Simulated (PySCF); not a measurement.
# CH2F2 (SMILES FCF) at CCSD(T)/aug-cc-pVDZ

Aim: the energy change on altering one bond length of CH2F2 at CCSD(T)/aug-cc-pVDZ, from 2 runs. Input form: a Python script.

The results are computed with PySCF 2.14.0.

4 further runs of the same task are left out: 4 set aside as unsound or not needed. Runs told in other sessions of the task aren't counted.

## 1. Starting point

CH2F2: 5 atoms, total charge 0, spin state singlet. SMILES: `FCF`. The coordinates come from a PBE0-D4/def2-TZVP relaxation.

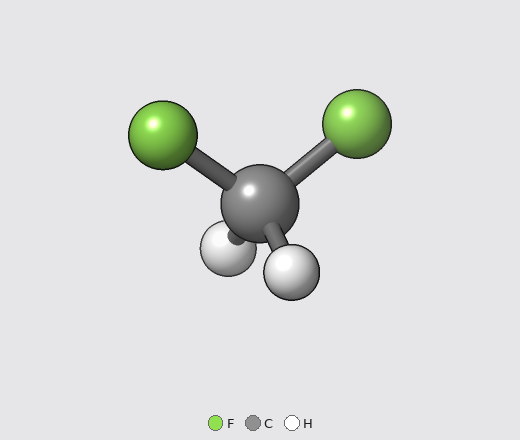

Viewed from a chosen angle; fluorine green, carbon grey, hydrogen white.

## 2. The energy at CCSD(T)/aug-cc-pVDZ

The input, run.py:

```python
from pyscf import gto, cc

molecule = gto.M(
    atom=[
    ('F', (-1.073300, 0.191200, 0.698300)),
    ('C', (0.010100, -0.016900, -0.082300)),
    ('F', (1.090500, -0.179200, 0.713200)),
    ('H', (-0.142700, -0.932900, -0.659500)),
    ('H', (0.165300, 0.864200, -0.711100)),
],
    charge=0,
    verbose=4,
    max_memory=1860,
    basis='aug-cc-pvdz',
    spin=0,
)

calc0 = molecule.RHF()
calc0.conv_tol = 1e-10
calc0.kernel()
if not calc0.converged:
    calc0 = calc0.newton().run(calc0.mo_coeff, calc0.mo_occ)

mycc = cc.CCSD(calc0, frozen=3)
mycc.kernel()
e_t = mycc.ccsd_t()
e_final = mycc.e_tot + e_t
print('Final energy', e_final)
```

On the command line:

```sh
OMP_NUM_THREADS=1 python run.py
```

The program printed:

```text
PySCF version 2.14.0

[INPUT] num. atoms = 5
[INPUT] num. electrons = 26
[INPUT] charge = 0
[INPUT] spin (= nelec alpha-beta = 2S) = 0
[INPUT] symmetry False subgroup None
[INPUT] Mole.unit = angstrom
[INPUT] Symbol           X                Y                Z      unit          X                Y                Z       unit  Magmom
[INPUT]  1 F     -1.073300000000   0.191200000000   0.698300000000 AA   -2.028243049496   0.361315635017   1.319595752784 Bohr   0.0
[INPUT]  2 C      0.010100000000  -0.016900000000  -0.082300000000 AA    0.019086233858  -0.031936371505  -0.155524460052 Bohr   0.0
[INPUT]  3 F      1.090500000000  -0.179200000000   0.713200000000 AA    2.060746338838  -0.338638921522   1.347752672040 Bohr   0.0
[INPUT]  4 H     -0.142700000000  -0.932900000000  -0.659500000000 AA   -0.269663917975  -1.762925501607  -1.246274379151 Bohr   0.0
[INPUT]  5 H      0.165300000000   0.864200000000  -0.711100000000 AA    0.312371728391   1.633101316849  -1.343784247178 Bohr   0.0

nuclear repulsion = 77.4682105673984
number of shells = 34
number of NR pGTOs = 127
number of NR cGTOs = 87
basis = aug-cc-pvdz
ecp = {}

******** <class 'pyscf.scf.hf.RHF'> ********
method = RHF
initial guess = minao
damping factor = 0
level_shift factor = 0
DIIS = <class 'pyscf.scf.diis.CDIIS'>
diis_start_cycle = 1
diis_space = 8
diis_damp = 0
SCF conv_tol = 1e-10
SCF conv_tol_grad = None
SCF max_cycles = 50
direct_scf = True
direct_scf_tol = 1e-13
Set gradient conv threshold to 1e-05
Initial guess from minao.
init E= -238.147034613971
  HOMO = -0.370889661854294  LUMO = 0.0368511384842218  gap/eV = 11.09519
cycle= 1 E= -237.838957855189  delta_E= 0.308  |g|= 0.661  |ddm|= 2.21
  HOMO = -0.554141047268857  LUMO = 0.0268574911843409  gap/eV = 15.80978
cycle= 2 E= -237.907429707441  delta_E= -0.0685  |g|= 0.381  |ddm|= 0.615
  HOMO = -0.543366216743408  LUMO = 0.0331697588701134  gap/eV = 15.68834
cycle= 3 E= -237.931104783968  delta_E= -0.0237  |g|= 0.0452  |ddm|= 0.227
  HOMO = -0.532160965802943  LUMO = 0.0341539065862131  gap/eV = 15.41021
cycle= 4 E= -237.931678031414  delta_E= -0.000573  |g|= 0.014  |ddm|= 0.0622
  HOMO = -0.535220621203819  LUMO = 0.0342644031693169  gap/eV = 15.49648
cycle= 5 E= -237.931747734168  delta_E= -6.97e-05  |g|= 0.00285  |ddm|= 0.021
  HOMO = -0.535243700191194  LUMO = 0.0342466009902491  gap/eV = 15.49662
cycle= 6 E= -237.931752765635  delta_E= -5.03e-06  |g|= 0.000627  |ddm|= 0.00606
  HOMO = -0.535225004554647  LUMO = 0.0342749918799798  gap/eV = 15.49688
cycle= 7 E= -237.931752984361  delta_E= -2.19e-07  |g|= 0.000117  |ddm|= 0.00122
  HOMO = -0.535214146985695  LUMO = 0.034277084787445  gap/eV = 15.49665
cycle= 8 E= -237.931752992454  delta_E= -8.09e-09  |g|= 1.98e-05  |ddm|= 0.000268
  HOMO = -0.535212189160824  LUMO = 0.0342774552773957  gap/eV = 15.49660
cycle= 9 E= -237.931752992673  delta_E= -2.19e-10  |g|= 3.72e-06  |ddm|= 4.25e-05
  HOMO = -0.535212257817983  LUMO = 0.0342775186909483  gap/eV = 15.49661
cycle= 10 E= -237.931752992683  delta_E= -9.89e-12  |g|= 5.66e-07  |ddm|= 9.67e-06
  HOMO = -0.535212247532407  LUMO = 0.0342775215334052  gap/eV = 15.49661
Extra cycle  E= -237.931752992685  delta_E= -1.71e-12  |g|= 2.23e-07  |ddm|= 1.04e-06
converged SCF energy = -237.931752992685

******** <class 'pyscf.cc.ccsd.CCSD'> ********
CC2 = 0
CCSD nocc = 10, nmo = 84
frozen orbitals 3
max_cycle = 50
direct = 0
conv_tol = 1e-07
conv_tol_normt = 1e-05
diis_space = 6
diis_start_cycle = 0
diis_start_energy_diff = 1e+09
Init t2, MP2 energy = -238.483878223216  E_corr(MP2) -0.552125230531682
Init E_corr(CCSD) = -0.552125230531702
cycle = 1  E_corr(CCSD) = -0.553382363076457  dE = -0.00125713254  norm(t1,t2) = 0.0591969
cycle = 2  E_corr(CCSD) = -0.566974854742959  dE = -0.0135924917  norm(t1,t2) = 0.0162171
cycle = 3  E_corr(CCSD) = -0.566958522220484  dE = 1.63325225e-05  norm(t1,t2) = 0.00909455
cycle = 4  E_corr(CCSD) = -0.568691631929032  dE = -0.00173310971  norm(t1,t2) = 0.00315792
cycle = 5  E_corr(CCSD) = -0.568709582615196  dE = -1.79506862e-05  norm(t1,t2) = 0.000727519
cycle = 6  E_corr(CCSD) = -0.568643773403007  dE = 6.58092122e-05  norm(t1,t2) = 0.000296118
cycle = 7  E_corr(CCSD) = -0.568640226349642  dE = 3.54705337e-06  norm(t1,t2) = 7.80094e-05
cycle = 8  E_corr(CCSD) = -0.568642941150876  dE = -2.71480123e-06  norm(t1,t2) = 3.10636e-05
cycle = 9  E_corr(CCSD) = -0.568644648654096  dE = -1.70750322e-06  norm(t1,t2) = 1.09862e-05
cycle = 10  E_corr(CCSD) = -0.56864443198602  dE = 2.16668076e-07  norm(t1,t2) = 2.76964e-06
cycle = 11  E_corr(CCSD) = -0.56864438581073  dE = 4.61752896e-08  norm(t1,t2) = 1.06946e-06
CCSD converged
E(CCSD) = -238.5003973784953  E_corr = -0.5686443858107302
CCSD(T) correction = -0.0143410350709508
Final energy -238.5147384135662
```

Run time: 8.1 s. Hardware: 1 thread of AMD EPYC 9R45 (Zen 5), shared host; peak memory 0.45 GiB.

## 3. The distorted shape

The input, job.py:

```python
from pyscf import gto, cc

mol = gto.M(
    atom='''
F     -2.380193    -1.636773     2.745538
C     -0.332864    -2.030025     1.270418
F      1.708796    -2.336728     2.773695
H     -0.621614    -3.761014     0.179668
H      0.312372     1.633101    -1.343784
''',
    max_memory=1860,
    verbose=3,
    spin=0,
    basis='aug-cc-pvdz',
    unit='bohr',
)

hf = mol.RHF()
hf.conv_tol = 1e-10
hf.kernel()
if not hf.converged:
    hf = hf.newton().run(hf.mo_coeff, hf.mo_occ)

mycc = cc.CCSD(hf, frozen=3)
mycc.kernel()
e_t = mycc.ccsd_t()
etot = mycc.e_tot + e_t
print('Final energy', etot)
```

On the command line:

```sh
OMP_NUM_THREADS=1 python job.py
```

The program printed:

```text
converged SCF energy = -237.716515425709
E(CCSD) = -238.338558427194  E_corr = -0.6220430014855309
CCSD(T) correction = -0.0269326251603761
Final energy -238.36549105235443
```

Wall time 8.4 s (1 thread of AMD EPYC 9R45 (Zen 5), shared host); peak memory 0.45 GiB.

## 4. Results

Level: CCSD(T)/aug-cc-pVDZ, 3 core orbitals frozen.

| quantity | value |
| --- | --- |
| first shape: total energy | -238.51474 Eh |
| first shape: dipole moment (Hartree–Fock density) | 2.18 D |
| first shape: HOMO energy (Hartree–Fock orbitals) | -14.56 eV |
| first shape: LUMO energy (Hartree–Fock orbitals) | 0.93 eV |
| first shape: HOMO–LUMO gap (Hartree–Fock orbitals) | 15.50 eV |
| first shape: correlation energy (3 core orbitals frozen) | -583.0 mEh |
| first shape: (T) correction | -14.34 mEh |
| first shape: T1 diagnostic | 0.013 |
| distorted shape: total energy | -238.36549 Eh |
| distorted shape: dipole moment (Hartree–Fock density) | 1.74 D |
| distorted shape: HOMO energy (Hartree–Fock orbitals) | -9.88 eV |
| distorted shape: LUMO energy (Hartree–Fock orbitals) | -0.62 eV |
| distorted shape: HOMO–LUMO gap (Hartree–Fock orbitals) | 9.26 eV |
| distorted shape: correlation energy (3 core orbitals frozen) | -649.0 mEh |
| distorted shape: (T) correction | -26.93 mEh |
| distorted shape: T1 diagnostic | 0.025 |
| energy change with the C2–H5 bond stretched from 1.094 to 2.406 Å | 4.061 eV |

**Reading.** One bond (distorted shape) is far stretched, which a spin-restricted single reference describes badly; perturbation theory on it can break down and give far too much correlation. With the C2–H5 bond stretched from 1.094 to 2.406 Å the energy rises by 4.06 eV (94 kcal/mol). The first shape isn't relaxed at this level, so the change isn't measured from a minimum. A restricted reference can't describe the breaking bond well at this length. The triples (first shape) make up 2.5 % of the correlation energy. The T1 diagnostic (distorted shape) of 0.025 is above the customary mark for such species, so a single reference may not serve. The triples (distorted shape) make up 4.2 % of the correlation energy.
